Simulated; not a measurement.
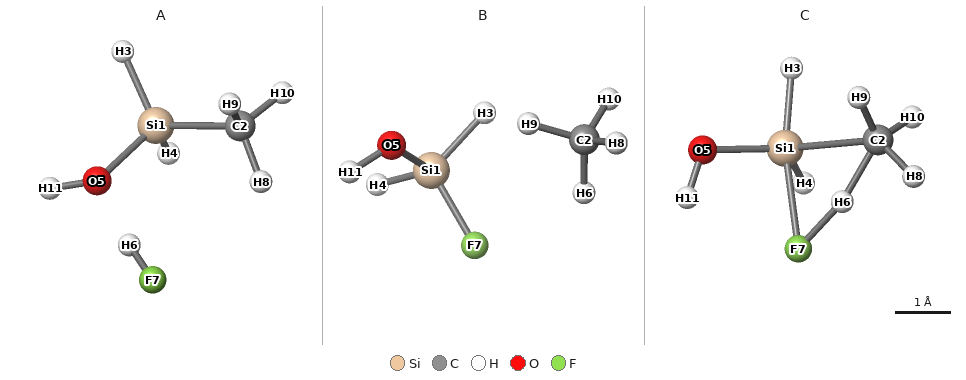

Three geometries of CH₇FOSi: a saddle point and the two minima that it joins, in shuffled order. Style: ball-and-stick. Shown at a tilt. Sticks join atoms that are closer than about 1.2 times the sum of their covalent radii (a little more with hydrogen).

Stationary points at PBE0-D4/def2-TZVP, single-point energies with CCSD(T)/CBS, wB97X-V, PBE-D4 (def2-TZVPP where no basis is named). The energies are electronic, without zero-point or thermal terms, and both ends are the minima reached downhill from the saddle, with any fragments still in contact. CCSD(T)/CBS stands for a frozen-core estimate: MP2 correlation extrapolated from def2-TZVPP and def2-QZVPP, CCSD(T) minus MP2 from the smaller set.

Which frame is the transition state, what reaction does it lead through, and what barrier is to be expected?

Frame C is the saddle point. Counted by bonded pieces, A holds CH₆OSi + HF and B holds CH₄ + SiH₃OF. From A over the saddle to B, bonds form: Si1–F7 (3.67 → 2.01 → 1.60 Å), C2–H6 (3.08 → 1.31 → 1.09 Å). Bonds break: Si1–C2 (1.85 → 2.10 → 3.81 Å), H6–F7 (0.94 → 1.22 → 2.88 Å). The saddle has one imaginary mode, 924i cm⁻¹. With CCSD(T)/CBS the barrier is 1.82 eV from A and 3.08 eV from B, and B lies 1.26 eV below A.

| level | barrier from A (eV) | barrier from B (eV) | B less A (eV) |
| --- | --- | --- | --- |
| CCSD(T)/CBS | 1.82 | 3.08 | −1.26 |
| wB97X-V | 1.73 | 3.00 | −1.26 |
| PBE-D4 | 1.46 | 2.58 | −1.12 |

Against CCSD(T)/CBS, wB97X-V comes closest on the barrier from A (−0.09 eV) and PBE-D4 misses most (−0.36 eV).

Wall-clock times with 11 atoms in the input, where recorded: PBE-D4/def2-TZVPP (3 runs), 1.2 to 1.3 s each; wB97X-V/def2-TZVPP (3 runs), 4.1 to 4.6 s each; PBE0-D4/def2-TZVP vibrational analysis (3 runs), 65 to 72 s each. They ran on 4 threads of Arm Neoverse V2. Launch command: `dft run in.yaml --threads 4 --pin off --events-out ev --progress --plain --max-ram 9574MiB`. Each time covers all that its run computed. The hosts were shared, and the program was a development build.
